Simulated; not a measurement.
# MgTi3N: from a guess to a relaxed structure

The task: take a trial cell of MgTi3N to zero force and stress.

Program: an electronic-structure code. Level of theory: DFT PBE, scalar-relativistic, plane waves, PAW. These are calculated values, not measurements.

**1. Starting point**

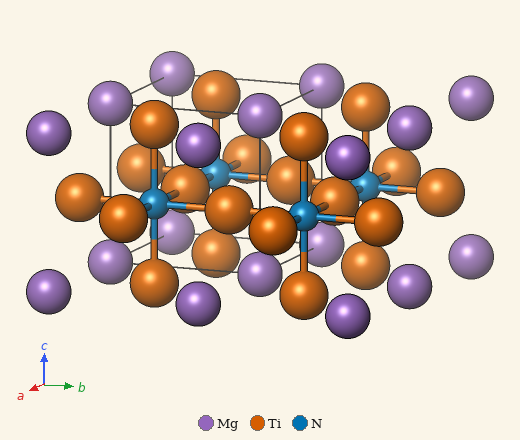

The starting structure, seen slightly off an axis (magnesium purple, titanium orange, nitrogen blue). 2×2×1 cells are drawn. Atoms on the faces are drawn again on the opposite ones.

Coordinates:

```
Mg Ti N
1.0
     4.17459    0.00000    0.00000
     0.00000    4.17459    0.00000
     0.00000    0.00000    4.17459
Mg Ti N
1 3 1
Direct
  0.00000 0.00000 0.00000
  0.00000 0.50000 0.50000
  0.50000 0.00000 0.50000
  0.50000 0.50000 0.00000
  0.50000 0.50000 0.50000
```

A structure generator made this guess: species swapped into a database cell of Yb3PbO (Pm-3m, No. 221), with Ti on the Yb sites, Mg on the Pb sites and N on the O sites. Lengths come from tabulated atomic sizes and are only a guess.

**2. Probe: one point on a coarse mesh**

The input, input.yaml:

```yaml
crystal:
  lattice:
    - [4.17458778, 0.0, 0.0]
    - [0.0, 4.17458778, 0.0]
    - [0.0, 0.0, 4.17458778]
  atoms:
    - { symbol: Mg, position: [0.0, 0.0, 0.0] }
    - { symbol: Ti, position: [0.0, 0.5, 0.5], spin: 1.0 }
    - { symbol: Ti, position: [0.5, 0.0, 0.5], spin: 1.0 }
    - { symbol: Ti, position: [0.5, 0.5, 0.0], spin: 1.0 }
    - { symbol: "N", position: [0.5, 0.5, 0.5] }
basis:
  ecutwfc: 420
kpoints:
  mp_grid: { grid: [4, 4, 4] }
hamiltonian:
  xc: pbe
scf:
  occupations: { method: gaussian, width: 0.1 }
  lower_state_search: "off"
output:
  forces: true
  stress: true
  eigenvalues: true
  populations: true
magnetization:
  spin_polarized: true
```

Run with:

```bash
$ dft run input.yaml --threads 1 --pin off --max-ram 2560MiB --backend cpu --events-out ev --progress --plain --runs-dir out
```

Standard output, cut to the lines that bear on the results:

```text
Warning: RAYON_NUM_THREADS=1 ignored (pool sized by the plan → 1); use --threads N
[...]
Pseudopotentials: kind: paw
Pseudopotential: Mg, paw, valence charge 10, recommended cutoff 420 eV (normal), Mg.paw
Pseudopotential: Ti, paw, valence charge 12, recommended cutoff 420 eV (normal), Ti.paw
Pseudopotential: N, paw, valence charge 5, recommended cutoff 420 eV (normal), N.paw
Functional definition: PBE
[...]
Crystal: 5 atoms, lattice volume = 72.751 Å³
Basis set: ecut = 420 eV, 1365 PW (Γ), exchange–correlation on 60×60×60 points (8 copies of the dense FFT grid, shifted against one another)
Bands: 33, of which v1, the nominal top of the filled ones, is band 26 counted from 1 (25 counted from 0)
Symmetry: 48 space group operations
Space group: Pm-3m (ITA 221), of the structure as read, at distance tolerance 4.2e-5 Å
Magnetic group: BNS 221.92 (UNI 1594), of the structure as read, at distance tolerance 4.2e-5 Å
k-points: 10 of 64
[...]
Starting moments: Σ|m| = 3 μB on 3 of 5 sites
[...]
SCF iter   1: F=—  HF=-9810.328059 eV  |F-HF|=—  |Δ(HF+E_count)|=         —  Δρ=5.95e-2 (↑5.95e-2 ↓3.26e-2)  dr2=1.62e0  dr2_m=1.25e0  M=0.791 μB ∫|m|=0.936 μB  β_m=0.30  ethr=3.10e-3  ⟨swp⟩=5.0  Hψ=2367  notcnv=0
[...]
spin=Collinear: Resta preconditioning applied to the charge; magnetization (m = ρ↑ − ρ↓) channel mixes plain (no charge-response kernel on spin).
[...]
spin-set hold released at iteration 7 (site moments contracting): the magnetisation degrees of freedom join the quasi-Newton model from the next iteration; the mixer history was flushed
[...]
WARN: the starting moments were not kept: the SCF closed with an absolute magnetisation of 6.0e-6 μB, where they sum to 3 μB in size (3 sites). That is at most 0.1 of that sum. Measured as dr2_m measures the in/out step, that magnetisation stands 3.4e-12 eV from none, at or under the [...]
SCF converged after 16 iterations
Magnetization: 0.0000 μB (25.5000 up, 25.5000 down)
Absolute magnetization: 0.0000 μB (∫|ρ↑−ρ↓|, with the PAW one-centre terms)
Spin contamination: 0.0000 ħ² per cell (⟨S²⟩ above its minimum at these occupations)
Per-site moments (μB) at R_I (Å): [(-1.4029366990610467e-7, 1.2176502227573045), (7.859738471956042e-7, 0.8610087296250001), (7.859738469892007e-7, 0.8610087296250001), (7.85973847187264e-7, 0.8610087296250001), (5.551971568751808e-7, 0.8610087296250001)]
Free energy (F): -9810.365522 eV
[...]
E sigma→0 (E₀):  -9810.356897 eV
Entropy (-TS):   -0.017249 eV (-3.450 meV/atom)
Fermi energy:    12.472699 eV
[...]
--- Forces (eV/Å), atoms counted from 1 ---
  atom   1  Mg    -0.00000000     0.00000000     0.00000000
  atom   2  Ti     0.00000000     0.00000000    -0.00000000
  atom   3  Ti    -0.00000000    -0.00000000     0.00000000
  atom   4  Ti     0.00000000    -0.00000000    -0.00000000
  atom   5  N      0.00000000    -0.00000000    -0.00000000
[...]
--- Stress (GPa, compression-positive) ---
        2.000692       0.000000       0.000000
        0.000000       2.000692       0.000000
        0.000000       0.000000       2.000692
  P = ⅓ Tr σ = 2.0007 GPa (20.007 kbar)
--- Band table (eV; the first three rows and the last of 20) ---
[...]
--- Löwdin populations: 5 sites ---
  site symbol       q [e]    m [muB]
     0     Mg      8.9415    -0.0000
     1     Ti     11.8089     0.0000
     2     Ti     11.8089     0.0000
     3     Ti     11.8089     0.0000
     4      N      5.8058     0.0000
  spilling = 0.016193 (of n_electrons = 51.000000)
```

It took 7.2 s on 1 thread of Intel Xeon at 2.70GHz, shared host; peak memory 0.38 GiB.

Per atom:

```
atom  Löwdin electrons
 Mg1              8.94
 Ti2             11.81
 Ti3             11.81
 Ti4             11.81
  N5              5.81
```

The Löwdin counts miss 0.83 of the 51 electrons, which the atomic orbitals do not span, so they are no charges.

The probe gives pressure 2.0 GPa, largest force 0.00 eV/Å, gap on this mesh none (metal). The relaxation goes to the converged mesh at once.

(Continued in part 2 of 2.)
